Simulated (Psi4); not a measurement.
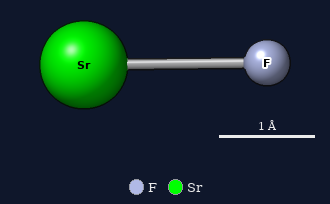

Figure 1. The structure (ball-and-stick view, seen on its broad side). Sticks mark near contacts. Bond lengths as drawn: F–Sr 1.94 Å.

SrF: property calculation

The run: property calculation of SrF, multiplicity 2, SMILES [F][Sr]. Method and program: PBE0/def2-TZVP, UKS, core potentials def2 (Psi4 1.11).

The geometry comes from this level: GFN2-xTB.

## Input (calc.inp)
```
memory 1.6 GB

molecule geom {
  0 2
  F      0.000000     0.000000     0.000000
  Sr     0.000000     0.000000     1.943020
  symmetry c1
}

set basis def2-TZVP
set reference uks
set puream true
set scf_type pk
set dft_radial_points 99
set dft_spherical_points 590
set maxiter 150

e, wfn = energy('pbe0', return_wfn=True)
oeprop(wfn, 'DIPOLE', 'QUADRUPOLE', 'MULLIKEN_CHARGES', 'LOWDIN_CHARGES')
print_variables()
```

Hardware: 1 thread of Intel Xeon (Granite Rapids), 16 GiB of memory available, shared host.

Command:
```bash
psi4 -n 1 calc.inp calc.out
```

## The program's output
```
Psi4 1.11 release

   => Loading Basis Set <=

    Name: DEF2-TZVP
    Role: ORBITAL
    Keyword: BASIS

    !!!  WARNING: ECP capability is in beta. Please check occupations closely.  !!!

         ---------------------------------------------------------
                                   SCF
                              UKS Reference
                        1 Threads,   1525 MiB Core
         ---------------------------------------------------------

  ==> Geometry <==

    Molecular point group: c1
    Full point group: C_inf_v

    Geometry (in Angstrom), charge = 0, multiplicity = 2:

       Center              X                  Y                   Z               Mass
    ------------   -----------------  -----------------  -----------------  -----------------
         F            0.000000000000     0.000000000000    -1.597717000067    18.998403162730
         SR           0.000000000000     0.000000000000     0.345302999933    87.905612500000

  Running in c1 symmetry.

  Rotational constants: A = ************  B =      0.28583  C =      0.28583 [cm^-1]
  Rotational constants: A = ************  B =   8568.85853  C =   8568.85853 [MHz]
  Nuclear repulsion =   24.511301458708616

  Charge       = 0
  Multiplicity = 2
  Electrons    = 19
  Nalpha       = 10
  Nbeta        = 9

  ==> Algorithm <==

  SCF Algorithm Type is PK.
  DIIS enabled.
  MOM disabled.
  Fractional occupation disabled.
  Guess Type is SAD.
  Energy threshold   = 1.00e-06
  Density threshold  = 1.00e-06
  Integral threshold = 1.00e-12

  ==> Primary Basis <==

  Basis Set: DEF2-TZVP
    Blend: DEF2-TZVP
    Number of shells: 24
    Number of basis functions: 64
    Number of Cartesian functions: 72
    Spherical Harmonics?: true
    Max angular momentum: 3

  Core potential: DEF2-TZVP
    Number of shells: 4
    Number of ECP primitives: 10
    Number of ECP core electrons: 28
    Max angular momentum: 3

  ==> DFT Potential <==

   => LibXC <=

    Version 7.1.2

   => Composite Functional: PBE0 <=

    PBE0 Hyb-GGA Exchange-Correlation Functional

    Deriv               =              1
    GGA                 =           TRUE
    Meta                =          FALSE

    Exchange Hybrid     =           TRUE
    MP2 Hybrid          =          FALSE

   => Exchange Functionals <=

    0.7500   Perdew, Burke & Ernzerhof

   => Exact (HF) Exchange <=

    0.2500               HF

   => Correlation Functionals <=

    1.0000   Perdew, Burke & Ernzerhof

   => LibXC Density Thresholds  <==

    XC_HYB_GGA_XC_PBEH:  1.00E-15

   => Molecular Quadrature <=

    Radial Scheme          =       TREUTLER
    Pruning Scheme         =           NONE
    Nuclear Scheme         =       TREUTLER

    Blocking Scheme        =         OCTREE
    BS radius alpha        =              1
    Pruning alpha          =              1
    Radial Points          =             99
    Spherical Points       =            590
    Total Points           =         110679
    Total Blocks           =            927
    Max Points             =            256
    Max Functions          =             63
    Weights Tolerance      =       1.00E-15

  ==> Integral Setup <==

  Using in-core PK algorithm.
   Calculation information:
      Number of atoms:                   2
      Number of AO shells:              24
      Number of primitives:             39
      Number of atomic orbitals:        72
      Number of basis functions:        64

      Integral cutoff                 1.00e-12
      Number of threads:                 1

  Performing in-core PK
  Using 4328480 doubles for integral storage.
  We computed 43691 shell quartets total.
  Whereas there are 45150 unique shell quartets.

  ==> DiskJK: Disk-Based J/K Matrices <==

    J tasked:                  Yes
    K tasked:                  Yes
    wK tasked:                  No
    Memory [MiB]:              968
    Schwarz Cutoff:          1E-12

  Cached 100.0% of DFT collocation blocks in 0.172 [GiB].

  Minimum eigenvalue in the overlap matrix is 1.0636987217E-02.
  Reciprocal condition number of the overlap matrix is 2.6586368775E-03.
    Using symmetric orthogonalization.

  ==> Pre-Iterations <==

  SCF Guess: Superposition of Atomic Densities via on-the-fly atomic UHF (no occupation information).

   -------------------------
    Irrep   Nso     Nmo
   -------------------------
     A         64      64
   -------------------------
    Total      64      64
   -------------------------

  ==> Iterations <==

                        Total Energy        Delta E     RMS |[F,P]|

   @UKS iter SAD:  -130.25257601647942   -1.30253e+02   0.00000e+00
   @UKS iter   1:  -130.40029096972799   -1.47715e-01   9.93409e-03 ADIIS/DIIS
   @UKS iter   2:  -129.35451752999134    1.04577e+00   2.87114e-02 ADIIS/DIIS
   @UKS iter   3:  -130.53933039619338   -1.18481e+00   2.40228e-03 ADIIS/DIIS
   @UKS iter   4:  -130.54528054252779   -5.95015e-03   4.56919e-04 ADIIS/DIIS
   @UKS iter   5:  -130.54569291686713   -4.12374e-04   9.22760e-05 DIIS
   @UKS iter   6:  -130.54572291869408   -3.00018e-05   2.40087e-05 DIIS
   @UKS iter   7:  -130.54572750461330   -4.58592e-06   7.74325e-06 DIIS
   @UKS iter   8:  -130.54572866832174   -1.16371e-06   1.73721e-06 DIIS
   @UKS iter   9:  -130.54572873226542   -6.39437e-08   6.03399e-07 DIIS
  Energy and wave function converged.

  ==> Post-Iterations <==

   Electrons on quadrature grid:
      Nalpha   =   10.0000011011 ; deviation = 1.101e-06
      Nbeta    =    9.0000011084 ; deviation = 1.108e-06
      Ntotal   =   19.0000022095 ; deviation = 2.210e-06

   @Spin Contamination Metric:   2.245453135E-04
   @S^2 Expected:                7.500000000E-01
   @S^2 Observed:                7.502245453E-01
   @S   Expected:                5.000000000E-01
   @S   Observed:                5.000000000E-01

    Orbital Energies [Eh]
    ---------------------

    Alpha Occupied:

       1A    -24.664837     2A     -1.601172     3A     -1.122710
       4A     -0.886258     5A     -0.886258     6A     -0.854958
       7A     -0.363117     8A     -0.363117     9A     -0.355410
      10A     -0.139038

    Alpha Virtual:

      11A     -0.036357    12A     -0.036357    13A     -0.019594
      14A     -0.007003    15A     -0.007003    16A      0.037714
      17A      0.037714    18A      0.050069    19A      0.064166
      20A      0.100099    21A      0.100099    22A      0.100693
      23A      0.100693    24A      0.116905    25A      0.124555
      26A      0.124555    27A      0.217283    28A      0.545830
      29A      0.559639    30A      0.559640    31A      0.574314
      32A      0.574314    33A      0.687950    34A      0.690009
      35A      0.690009    36A      0.858518    37A      0.858518
      38A      0.859730    39A      0.934240    40A      1.142948
      41A      2.025495    42A      2.025497    43A      2.061704
      44A      2.061704    45A      2.369995    46A      3.318390
      47A      3.318390    48A      3.337700    49A      3.963164
      50A      6.945500    51A      6.945500    52A      6.948072
      53A      6.948076    54A      6.956196    55A      6.960434
      56A      6.960434    57A      8.355920    58A      8.356007
      59A      8.388261    60A      8.388261    61A      8.576202
      62A     17.481263    63A     56.895220    64A     70.064369

    Beta Occupied:

       1A    -24.664955     2A     -1.597410     3A     -1.122309
       4A     -0.882333     5A     -0.882333     6A     -0.851167
       7A     -0.363279     8A     -0.363279     9A     -0.354928

    Beta Virtual:

      10A     -0.063873    11A      0.002734    12A      0.002734
      13A      0.010144    14A      0.016146    15A      0.016146
      16A      0.052795    17A      0.052795    18A      0.067643
      19A      0.087643    20A      0.124745    21A      0.124745
      22A      0.125248    23A      0.125248    24A      0.139183
      25A      0.141179    26A      0.141179    27A      0.224727
      28A      0.556961    29A      0.572098    30A      0.572098
      31A      0.583611    32A      0.583611    33A      0.690486
      34A      0.693247    35A      0.693247    36A      0.874124
      37A      0.875223    38A      0.875223    39A      0.941982
      40A      1.149307    41A      2.025459    42A      2.025461
      43A      2.062126    44A      2.062126    45A      2.370884
      46A      3.318513    47A      3.318513    48A      3.337849
      49A      3.964043    50A      6.945338    51A      6.945338
      52A      6.947808    53A      6.947813    54A      6.956099
      55A      6.960077    56A      6.960077    57A      8.355474
      58A      8.355560    59A      8.388044    60A      8.388044
      61A      8.576082    62A     17.483973    63A     56.895204
      64A     70.065925

    Final Occupation by Irrep:
              A
    DOCC [     9 ]
    SOCC [     1 ]
    NA   [    10 ]
    NB   [     9 ]

  @UKS Final Energy:  -130.54572873226542

   => Energetics <=

    Nuclear Repulsion Energy =             24.5113014587086155
    One-Electron Energy =                -239.8089740474682685
    Two-Electron Energy =                  96.0009972257030455
    DFT Exchange-Correlation Energy =     -11.2490533692087968
    Empirical Dispersion Energy =           0.0000000000000000
    VV10 Nonlocal Energy =                  0.0000000000000000
    Total Energy =                       -130.5457287322654167

  UHF NO Occupations:
  HONO-2 :    8  A 1.9999744
  HONO-1 :    9  A 1.9999661
  HONO-0 :   10  A 1.0000000
  LUNO+0 :   11  A 0.0000339
  LUNO+1 :   12  A 0.0000256
  LUNO+2 :   13  A 0.0000256
  LUNO+3 :   14  A 0.0000127

Computation Completed

Properties will be evaluated at   0.000000,   0.000000,   0.000000 [a0]

Properties computed using the SCF density matrix

 Multipole Moments:

 ------------------------------------------------------------------------------------
     Multipole            Electronic (a.u.)      Nuclear  (a.u.)        Total (a.u.)
 ------------------------------------------------------------------------------------

 L = 1.  Multiply by 2.5417464519 to convert [e a0] to [Debye]
 Dipole X            :         -0.0000000            0.0000000           -0.0000000
 Dipole Y            :         -0.0000000            0.0000000           -0.0000000
 Dipole Z            :         21.7009544          -20.6479470            1.0530074
 Magnitude           :                                                    1.0530074

 ------------------------------------------------------------------------------------

	total time  =          3 seconds =       0.05 minutes

Properties will be evaluated at   0.000000,   0.000000,   0.000000 [a0]
OEProp: No title given, name of density matrix used for the following properties is 'SCF alpha density'

 Multipole Moments:

 ------------------------------------------------------------------------------------
     Multipole            Electronic (a.u.)      Nuclear  (a.u.)        Total (a.u.)
 ------------------------------------------------------------------------------------

 L = 1.  Multiply by 2.5417464519 to convert [e a0] to [Debye]
 Dipole X            :         -0.0000000            0.0000000           -0.0000000
 Dipole Y            :         -0.0000000            0.0000000           -0.0000000
 Dipole Z            :         21.7009544          -20.6479470            1.0530074
 Magnitude           :                                                    1.0530074

 L = 2.  Multiply by 1.3450342976 to convert [e a0^2] to [Debye ang]
 Quadrupole XX       :        -20.4692362            0.0000000          -20.4692362
 Quadrupole XY       :          0.0000001            0.0000000            0.0000001
 Quadrupole XZ       :         -0.0000000            0.0000000           -0.0000000
 Quadrupole YY       :        -20.4692362            0.0000000          -20.4692362
 Quadrupole YZ       :         -0.0000000            0.0000000           -0.0000000
 Quadrupole ZZ       :       -113.7900913           86.3006315          -27.4894599
 Traceless XX        :         31.1069517          -28.7668772            2.3400745
 Traceless YY        :         31.1069517          -28.7668772            2.3400746
 Traceless ZZ        :        -62.2139034           57.5337543           -4.6801491

 ------------------------------------------------------------------------------------
  Mulliken Charges: (a.u.)
   Center  Symbol    Alpha    Beta     Spin     Total
       1     F     4.81867  4.82585 -0.00718 -0.64453
       2    SR     5.18133  4.17415  1.00718  0.64453

   Total alpha = 10.00000, Total beta =  9.00000, Total charge =  0.00000

  Lowdin Charges: (a.u.)
   Center  Symbol    Alpha    Beta     Spin     Total
       1     F     4.73915  4.74120 -0.00205 -0.48035
       2    SR     5.26085  4.25880  1.00205  0.48035

  Total alpha = 10.00000, Total beta =  9.00000, Total charge =  0.00000

  Variable Map:
  ----------------------------------------------------------------------------
  "CURRENT ENERGY"              =>    -130.545728732265
  "CURRENT REFERENCE ENERGY"    =>    -130.545728732265
  "DD SOLVATION ENERGY"         =>       0.000000000000
  "DFT FUNCTIONAL TOTAL ENERGY" =>    -130.545728732265
  "DFT TOTAL ENERGY"            =>    -130.545728732265
  "DFT VV10 ENERGY"             =>       0.000000000000
  "DFT XC ENERGY"               =>     -11.249053369209
  "GRID ELECTRONS ALPHA"        =>      10.000001101140
  "GRID ELECTRONS BETA"         =>       9.000001108410
  "GRID ELECTRONS TOTAL"        =>      19.000002209550
  "NUCLEAR REPULSION ENERGY"    =>      24.511301458709
  "ONE-ELECTRON ENERGY"         =>    -239.808974047468
  "PCM POLARIZATION ENERGY"     =>       0.000000000000
  "PE ENERGY"                   =>       0.000000000000
  "SCF ITERATION ENERGY"        =>    -130.545728732265
  "SCF ITERATIONS"              =>       9.000000000000
  "SCF TOTAL ENERGY"            =>    -130.545728732265
  "TWO-ELECTRON ENERGY"         =>      96.000997225703
  "XC GRID RADIAL POINTS"       =>      99.000000000000
  "XC GRID SPHERICAL POINTS"    =>     590.000000000000
  "XC GRID TOTAL POINTS"        =>  110679.000000000000

  Array Variable Map:
  ----------------------------------------------------------------------------
  "CURRENT DIPOLE"              =>      -0.000000017268 ... 1.053007355755 1 by 3
  "DIPOLE"                      =>      -0.000000017268 ... 1.053007355755 1 by 3
  "QUADRUPOLE"                  =>     -20.469236205287 ... -27.489459858704 1 by 6
  "SCF DIPOLE"                  =>      -0.000000017268 ... 1.053007355755 1 by 3
  "SCF TOTAL ENERGIES"          =>    -130.252576016479 ... -130.545728732265 1 by 10

    Psi4 run time: 0:00:02.89
```

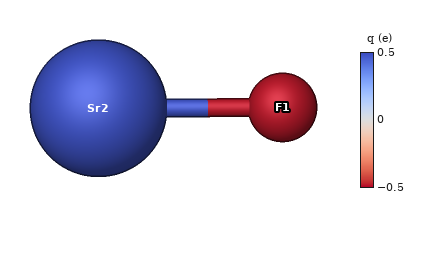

Figure 2. Löwdin charges, as the colour of each atom (ball-and-stick view, seen on its broad side; atoms are numbered from 1 in the order of the input). By element: F −0.48 and Sr +0.48 e.

## Results in brief

| quantity | value |
| --- | --- |
| outcome | converged |
| total energy | −130.545729 hartree |
| basis functions | 64 |
| ⟨S²⟩ | 0.750 |
| dipole moment | 2.68 D |
| wall time | 3.9 s |
| peak memory | 0.42 GiB |
